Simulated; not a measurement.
**CsH: geometry relaxation**

System: CsH (2 atoms in the cell).
Method: DFT, PBEsol, PAW with the program's default frozen-core files, scalar-relativistic, no spin polarisation.

The structure was built on a prototype by a generator; it need not be a known phase. It belongs to a series of runs on one base structure; here: bulk cell relaxed. Figures and captions count atoms from 1; the log counts them from 0 in places.

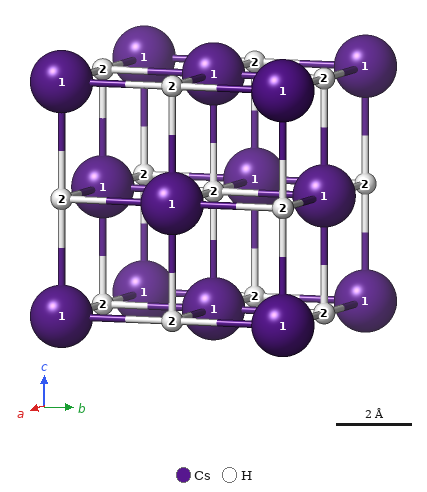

Fig. 1: The input geometry (ball-and-stick view of the cell 4 times as large as that of the calculation, set on its symmetry axes, seen slightly off an axis; atoms are numbered from 1 in the order of the input).

Input:
```yaml
crystal:
  lattice:
    - [0.0, 3.188, 3.188]
    - [3.188, 0.0, 3.188]
    - [3.188, 3.188, 0.0]
  atoms:
    - { symbol: Cs, position: [0.0, 0.0, 0.0] }
    - { symbol: H, position: [0.5, 0.5, 0.5] }
kpoints:
  mp_grid: { grid: [9, 9, 9] }
scf:
  occupations: { method: fermi_dirac, width: 0.02 }
hamiltonian:
  xc: pbesol
  pseudopotentials: { kind: paw }
output:
  forces: true
  stress: true
relax:
  f_tol: 0.005
  max_steps: 40
  cell: {}
```

Command:
```bash
dft run input.yaml --threads 2 --pin off --max-ram 4096MiB --backend cpu --events-out ev --progress --plain --runs-dir out
```

Output:
```
Engine: dft, x86_64-unknown-linux-gnu
Pseudopotentials: kind: paw
Pseudopotential: Cs, paw, valence charge 9, recommended cutoff 420 eV (normal), Cs.paw
Pseudopotential: H, paw, valence charge 1, recommended cutoff 420 eV (normal), H.paw
Functional definition: PBEsol
  exchange = pbesol_x
  correlation = pbesol_c
Crystal: 2 atoms, lattice volume = 64.801 Å³
Basis set: ecut = 420 eV, 1243 PW (Γ), exchange–correlation on 64×64×64 points (8 copies of the dense FFT grid, shifted against one another)
Bands: 9, of which v1, the nominal top of the filled ones, is band 5 counted from 1 (4 counted from 0)
Symmetry: 48 space group operations
Space group: Fm-3m (ITA 225), of the structure as read, at distance tolerance 4.0e-5 Å
k-points: 35 of 729
Non-local potential: Cs, projectors of the file, l = 0: 3, l = 1: 2, l = 2: 2, l = 3: 2
Non-local potential: H, projectors of the file, l = 0: 2, l = 1: 1
PAW form: soft (Blöchl's): semilocal exchange-correlation on the pseudo side does not see the compensation charge
PAW frozen core: Cs, regenerated for the run's functional, and the local potential with it (the file was generated under x = pbe(κ = 0.804, μ = 0.2195149727645171), c = pbe(β = 0.06672455060314922))
PAW one-centre angular grid: Cs, 194 points (default); XC on 64 Gauss nodes
PAW one-centre angular grid: H, 110 points (default); XC on 64 Gauss nodes
Initial density: superposition of atomic densities (neutral atoms: chi_scale 0, normalization atom), corrected by the library's trained network
Initial wavefunctions: pseudopotential atomic-orbital guess
Functional: x = pbesol(κ = 0.804, μ = 0.12345679012345678), c = pbesol(β = 0.046)
SCF iter   1: F=—  HF=-5601.797655 eV  |F-HF|=—  |Δ(HF+E_count)|=         —  Δρ=4.35e-3  dr2=1.28e-2  ethr=1.77e-3  ⟨swp⟩=6.7  Hψ=2678  notcnv=0
preconditioner: auto → none  [insulator: Δε(μ)=2.193 eV  Ē_g=11.351 eV  σ=0.020 eV  W_gap=1.00  n_scr=14 (ndim 8)  ℏωp=13.0 eV  f_vac=0.018  D(μ)=0.00/eV (n_scr^D=0)  ε∞_Penn≈2.3]
SCF iter   2: F=—  HF=-5601.793594 eV  |F-HF|=—  |Δ(HF+E_count)|=   4.06e-3  Δρ=9.14e-4  dr2=4.82e-4  ethr=1.28e-4  ⟨swp⟩=2.0  Hψ=739  notcnv=0
SCF iter   3: F=—  HF=-5601.793536 eV  |F-HF|=—  |Δ(HF+E_count)|=   5.83e-5  Δρ=2.06e-4  dr2=2.00e-5  ethr=4.82e-6  ⟨swp⟩=2.0  Hψ=349  notcnv=0
SCF iter   4: F=—  HF=-5601.793542 eV  |F-HF|=—  |Δ(HF+E_count)|=   5.40e-6  Δρ=5.26e-5  dr2=9.63e-7  ethr=2.00e-7  ⟨swp⟩=2.0  Hψ=483  notcnv=0
iter 5 did not close the SCF: its close was put off for the readings that it lacked (scf_convergence_deferred on its scf_iter line)
SCF iter   5: F=-5601.793542 eV  HF=-5601.793542 eV  |F-HF|=1.54e-8  |Δ(HF+E_count)|=   4.93e-7  Δρ=7.17e-6  dr2=2.39e-8  ethr=9.63e-9  ⟨swp⟩=2.4  Hψ=476  notcnv=0
SCF iter   6: F=-5601.793542 eV  HF=-5601.793542 eV  |F-HF|=3.47e-10  |Δ(HF+E_count)|=   9.00e-9  Δρ=7.81e-7  dr2=3.43e-10  ethr=2.39e-10  ⟨swp⟩=2.1  Hψ=1091  notcnv=0
SCF 1 converged in 6 iterations: F = -5601.793542 eV  dr2 = 3.43e-10
  greatest PAW one-centre occupation: 0.927 electrons in one spin orbital (limit 2), on the Cs atom at site 0 (counted from 0), in its partial waves of l = 0
relax step   1: F+E_penalty+E_count = -5601.79354203 eV  Δ(F+E_penalty+E_count) = +0.000e0 eV  max|allowed force component| = 4.561e-31 eV/Å  Δτ_max = 0.0000 Å  P = -0.523 GPa  Ω = 64.801 Å³  (6 SCF iters, dr2 threshold 1.00e-7 eV, accepted)
Crystal: 2 atoms, lattice volume = 63.143 Å³
Initial density: handed on by an earlier stage of this run
Initial wavefunctions: those handed on with the density
iter 1 solved again at ethr=1.16e-5 eV; its pass at ethr=3.10e-3 eV (dr2=1.16e-3 eV) is discarded
SCF iter   1: F=—  HF=-5601.798493 eV  |F-HF|=—  |Δ(HF+E_count)|=         —  Δρ=1.08e-3  dr2=1.29e-3  ethr=1.16e-5  ⟨swp⟩=2.0  Hψ=2938  notcnv=0
preconditioner: auto → none  [insulator: Δε(μ)=2.307 eV  Ē_g=11.367 eV  σ=0.020 eV  W_gap=1.00  n_scr=14 (ndim 8)  ℏωp=13.2 eV  f_vac=0.009  D(μ)=0.00/eV (n_scr^D=0)  ε∞_Penn≈2.4]
SCF iter   2: F=—  HF=-5601.798049 eV  |F-HF|=—  |Δ(HF+E_count)|=   4.43e-4  Δρ=1.34e-4  dr2=1.85e-5  ethr=1.16e-5  ⟨swp⟩=2.0  Hψ=473  notcnv=0
SCF iter   3: F=—  HF=-5601.798064 eV  |F-HF|=—  |Δ(HF+E_count)|=   1.44e-5  Δρ=7.30e-5  dr2=3.27e-6  ethr=1.85e-7  ⟨swp⟩=2.1  Hψ=481  notcnv=0
SCF iter   4: F=-5601.798070 eV  HF=-5601.798070 eV  |F-HF|=7.00e-8  |Δ(HF+E_count)|=   6.49e-6  Δρ=6.80e-6  dr2=4.72e-8  ethr=2.00e-9  ⟨swp⟩=3.0  Hψ=1256  notcnv=0
SCF 2 converged in 4 iterations: F = -5601.798070 eV  dr2 = 4.72e-8
relax step   2: F+E_penalty+E_count = -5601.79807029 eV  Δ(F+E_penalty+E_count) = -4.528e-3 eV  max|allowed force component| = 3.307e-31 eV/Å  Δτ_max = 0.0000 Å  P = -0.300 GPa  Ω = 63.143 Å³  energy of the carried Pulay correction = +2.430e-4 eV  (4 SCF iters, dr2 threshold 2.00e-7 eV, accepted)
Crystal: 2 atoms, lattice volume = 61.044 Å³
iter 1 solved again at ethr=2.22e-5 eV; its pass at ethr=3.10e-3 eV (dr2=2.22e-3 eV) is discarded
SCF iter   1: F=—  HF=-5601.801005 eV  |F-HF|=—  |Δ(HF+E_count)|=         —  Δρ=1.46e-3  dr2=2.27e-3  ethr=2.22e-5  ⟨swp⟩=1.9  Hψ=2958  notcnv=0
preconditioner: auto → none  [insulator: Δε(μ)=2.273 eV  Ē_g=11.406 eV  σ=0.020 eV  W_gap=1.00  n_scr=14 (ndim 8)  ℏωp=13.4 eV  f_vac=0.007  D(μ)=0.00/eV (n_scr^D=0)  ε∞_Penn≈2.4]
SCF iter   2: F=—  HF=-5601.800209 eV  |F-HF|=—  |Δ(HF+E_count)|=   7.95e-4  Δρ=1.79e-4  dr2=3.39e-5  ethr=2.22e-5  ⟨swp⟩=2.0  Hψ=490  notcnv=0
SCF iter   3: F=—  HF=-5601.800236 eV  |F-HF|=—  |Δ(HF+E_count)|=   2.69e-5  Δρ=1.02e-4  dr2=5.83e-6  ethr=3.39e-7  ⟨swp⟩=2.8  Hψ=449  notcnv=0
SCF iter   4: F=-5601.800247 eV  HF=-5601.800247 eV  |F-HF|=2.09e-10  |Δ(HF+E_count)|=   1.06e-5  Δρ=1.12e-5  dr2=8.85e-8  ethr=2.00e-9  ⟨swp⟩=4.0  Hψ=1307  notcnv=0
SCF 3 converged in 4 iterations: F = -5601.800247 eV  dr2 = 8.85e-8
relax step   3: F+E_penalty+E_count = -5601.80024667 eV  Δ(F+E_penalty+E_count) = -2.176e-3 eV  max|allowed force component| = 3.081e-31 eV/Å  Δτ_max = 0.0000 Å  P = +0.025 GPa  Ω = 61.044 Å³  energy of the carried Pulay correction = +5.599e-4 eV  (4 SCF iters, dr2 threshold 2.00e-7 eV, accepted)
Basis set: ecut = 420 eV, 1243 PW (Γ), exchange–correlation on 60×60×60 points (8 copies of the dense FFT grid, shifted against one another)
Initial wavefunctions: pseudopotential atomic-orbital guess (no wavefunctions were taken with the density)
iter 1 solved again at ethr=5.33e-7 eV; its pass at ethr=3.10e-3 eV (dr2=5.33e-5 eV) is discarded
SCF iter   1: F=—  HF=-5601.799754 eV  |F-HF|=—  |Δ(HF+E_count)|=         —  Δρ=6.51e-5  dr2=3.35e-7  ethr=5.33e-7  ⟨swp⟩=3.1  Hψ=3602  notcnv=0
preconditioner: auto → none  [insulator: Δε(μ)=2.233 eV  Ē_g=11.419 eV  σ=0.020 eV  W_gap=1.00  n_scr=14 (ndim 8)  ℏωp=13.4 eV  f_vac=0.011  D(μ)=0.00/eV (n_scr^D=0)  ε∞_Penn≈2.4]
SCF iter   2: F=—  HF=-5601.799756 eV  |F-HF|=—  |Δ(HF+E_count)|=   1.69e-6  Δρ=3.22e-5  dr2=6.63e-8  ethr=3.35e-9  ⟨swp⟩=2.2  Hψ=403  notcnv=0
SCF iter   3: F=—  HF=-5601.799756 eV  |F-HF|=—  |Δ(HF+E_count)|=   6.67e-7  Δρ=3.41e-6  dr2=1.10e-9  ethr=6.63e-10  ⟨swp⟩=2.1  Hψ=434  notcnv=0
SCF iter   4: F=—  HF=-5601.799756 eV  |F-HF|=—  |Δ(HF+E_count)|=   9.19e-9  Δρ=2.62e-7  dr2=5.67e-11  ethr=1.10e-11  ⟨swp⟩=2.1  Hψ=451  notcnv=0
SCF iter   5: F=-5601.799756 eV  HF=-5601.799756 eV  |F-HF|=1.18e-11  |Δ(HF+E_count)|=  1.82e-12  Δρ=8.01e-8  dr2=2.22e-12  ethr=1.00e-12  ⟨swp⟩=5.8  Hψ=1182  notcnv=0
SCF 4 converged in 5 iterations: F = -5601.799756 eV  dr2 = 2.22e-12
relax step   4: F+E_penalty+E_count = -5601.79975649 eV  Δ(F+E_penalty+E_count) = +4.902e-4 eV  max|allowed force component| = 5.259e-31 eV/Å  Δτ_max = 0.0000 Å  P = +0.019 GPa  Ω = 61.044 Å³  stress off target by 1.90e-2 GPa  SCF on the basis re-selected at this cell (its energy is not comparable with the rows above)  (5 SCF iters)
```

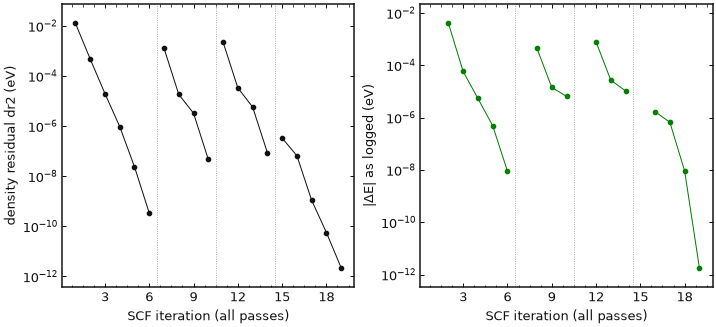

Fig. 2: Convergence of the self-consistent field: density residual dr2 and size of the energy change against the SCF iteration. The dotted lines part the SCF passes of the relaxation: geometry steps, rejected trials and re-solves on a re-selected basis. The passes take 6, 4, 4 and 5 iterations.

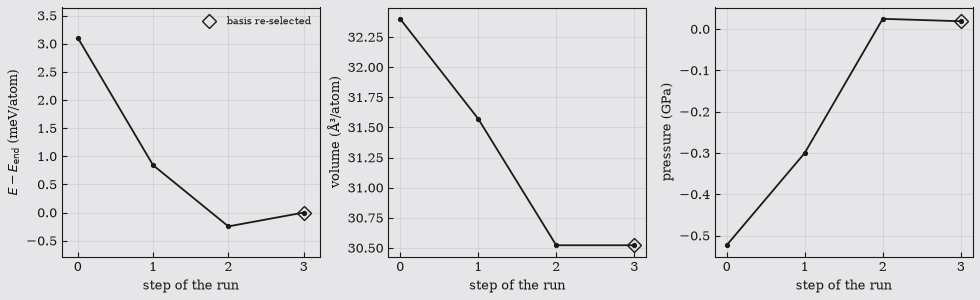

Fig. 3: Progress of the relaxation, step by step (the first geometry is step 0 here and step 1 in the log).

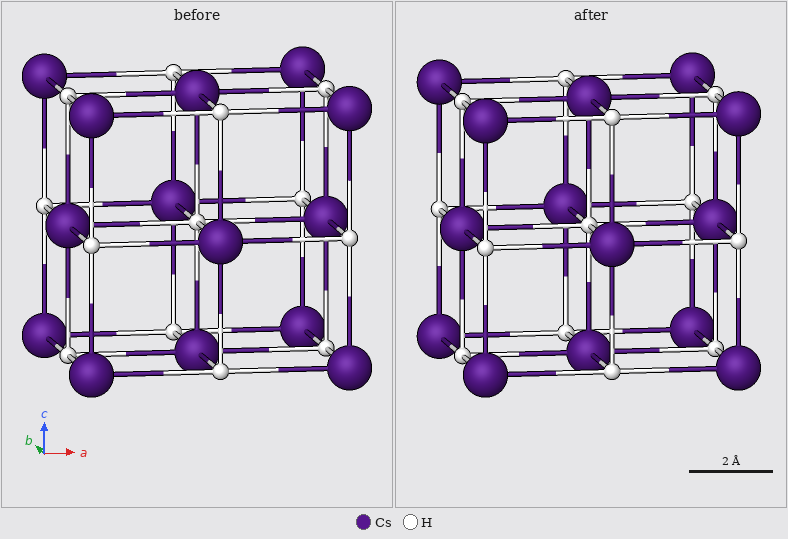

Fig. 4: Before (left) and after (right) the relaxation, at one scale (ball-and-stick view of the cell 4 times as large as that of the calculation, set on its symmetry axes, seen slightly off an axis). The energy falls by 3.4 meV per atom in 2 geometry steps. All forces vanish by symmetry, so only the cell relaxes. The pressure goes from −0.52 to 0.02 GPa. No atom moves by more than 0.005 Å relative to the cell. The drawn cell changes as follows: a = b = c 6.376 → 6.250 Å (−2.0 %); the volume changes by −5.8 %. Among the contacts that change: Cs1–H2 3.188 → 3.125 Å. The space group stays Fm-3m (No. 225). A last SCF at the same geometry on a re-selected plane-wave basis shifts the energy by +0.2 meV per atom. (Atoms are counted from 1 in the order of the input.)

```
basis re-selected at this cell: Δ(F+E_penalty+E_count) = +4.902e-4 eV, ΔP = -0.006 GPa vs the last step (what re-selecting the basis moved, of the pressure what is left beyond the Pulay correction that the steps carried, after the strain that the cell walked since its last selection, with what the two solves' SCF thresholds leave and, on support functions, any second-order correction that the steps lacked; it is no measure of the basis error at this ecutwfc). The dense FFT grid was sized anew with the basis: this SCF ran on 30×30×30 points, the steps before it on 32×32×32, so part of this shift can come from that change (see relax.cell in the input reference). This SCF's stress stands 1.90e-2 GPa from its target on what of the cell is left free (relax.cell.stress_tol is 5.00e-2 GPa) and its largest allowed force component is 5.26e-31 eV/Å (relax.f_tol is 5.00e-3 eV/Å): within both
SCF converged after 5 iterations
Free energy (F): -5601.799756 eV
Harris-Foulkes:  -5601.799756 eV  (|F-HF|=1.18e-11)
Internal energy: -5601.799756 eV  (E = F + TS)
E sigma→0 (E₀):  -5601.799756 eV
Fermi energy:    4.761695 eV
--- Per-component energies (eV) ---
  E_band       = -56.591627
  E_kinetic    = 155.384957
  E_local      = -252.705996  (includes V_loc(G=0)·N_el)
  E_nonlocal   = 32.436347
  E_hartree    = 84.176614
  E_xc         = -181.666256
  E_vxc        = -137.830751  (∫ρ·V_xc dr)
  E_paw        = -4983.901156  (= ΣΔE_a)
  E_vpaw       = -22.228367  (= ΣTr[D̂ρ^β])
  E_aug_tail   = -0.001037  (compensation charges beyond the density's cutoff)
  E_ewald      = -455.667389
  E_core_change = 0.144160  (= ΣΔE_core)
  E_smearing   = -0.000000  (= −TS)
  E_closure    = 0.000000  (closes the sum)
  Σ components = -5601.799756   (vs F -5601.799756, Δ=0.00e0)
--- Forces (eV/Å), atoms counted from 1 ---
  atom   1  Cs    -0.00000000     0.00000000    -0.00000000
  atom   2  H      0.00000000    -0.00000000     0.00000000
  max |Σ_I F_I| component: 7.89e-31 eV/Å
--- Stress (GPa, compression-positive) ---
        0.018996      -0.000000      -0.000000
       -0.000000       0.018996       0.000000
       -0.000000      -0.000000       0.018996
  P = ⅓ Tr σ = 0.0190 GPa (0.190 kbar)
--- Relaxed structure (3 steps of the walk, 3 accepted, 1 SCFs on fresh bases) ---
  F+E_penalty+E_count = -5601.79975649 eV   max|allowed force component| = 5.259e-31 eV/Å   (the final SCF, on the basis selected at the relaxed cell)
  cell:  # Å, volume = 61.0442 Å³
    - [-5.413536088427106e-35, 3.1251543360941603, 3.1251543360941603]
    - [3.1251543360941603, -3.0890692949429513e-34, 3.1251543360941603]
    - [3.1251543360941603, 3.1251543360941603, -3.5030386029632723e-34]
  atoms:
    - { symbol: Cs, position: [-1.887870475603807e-36, 1.494564126518217e-36, 1.8092092057808796e-36] }
    - { symbol: H, position: [0.5, 0.5, 0.5] }
```

Trajectory as extended XYZ (Å, eV, eV/Å), 4 frames, from step=1 to step=4:
```
2
Lattice="0.0000 3.1880 3.1880 3.1880 0.0000 3.1880 3.1880 3.1880 0.0000" Properties=species:S:1:pos:R:3:forces:R:3 step=1 energy=-5601.79354 pressure_GPa=-0.52
Cs    0.0000    0.0000    0.0000    0.0000   0.0000   0.0000
H     3.1880    3.1880    3.1880    0.0000   0.0000   0.0000
2
Lattice="0.0000 3.1606 3.1606 3.1606 0.0000 3.1606 3.1606 3.1606 0.0000" Properties=species:S:1:pos:R:3:forces:R:3 step=2 energy=-5601.79807 pressure_GPa=-0.30
Cs    0.0000    0.0000    0.0000    0.0000   0.0000   0.0000
H     3.1606    3.1606    3.1606    0.0000   0.0000   0.0000
2
Lattice="0.0000 3.1252 3.1252 3.1252 0.0000 3.1252 3.1252 3.1252 0.0000" Properties=species:S:1:pos:R:3:forces:R:3 step=3 energy=-5601.80025 pressure_GPa=0.02
Cs    0.0000    0.0000    0.0000    0.0000   0.0000   0.0000
H     3.1252    3.1252    3.1252    0.0000   0.0000   0.0000
2
Lattice="0.0000 3.1252 3.1252 3.1252 0.0000 3.1252 3.1252 3.1252 0.0000" Properties=species:S:1:pos:R:3:forces:R:3 step=4 energy=-5601.79976 pressure_GPa=0.02
Cs    0.0000    0.0000    0.0000    0.0000   0.0000   0.0000
H     3.1252    3.1252    3.1252    0.0000   0.0000   0.0000
```

Results in brief:

```tsv
quantity	value
outcome	converged
space group (tolerance 0.01 Å)	Fm-3m (225)
electrons treated	10
free energy	−5601.7998 eV
Fermi energy	4.762 eV
pressure	0.02 GPa
final volume	61.04 Å³
largest force (length of the vector) at the end	under 0.001 eV/Å
final cell	a = 4.420 Å, b = 4.420 Å, c = 4.420 Å, α = 60.00°, β = 60.00°, γ = 60.00°
hardware	2 threads of Intel Xeon (Granite Rapids), 192 GiB of memory available, shared host
wall time	1.7 s (CPU time 2.9 s)
peak memory	0.4 GiB
```
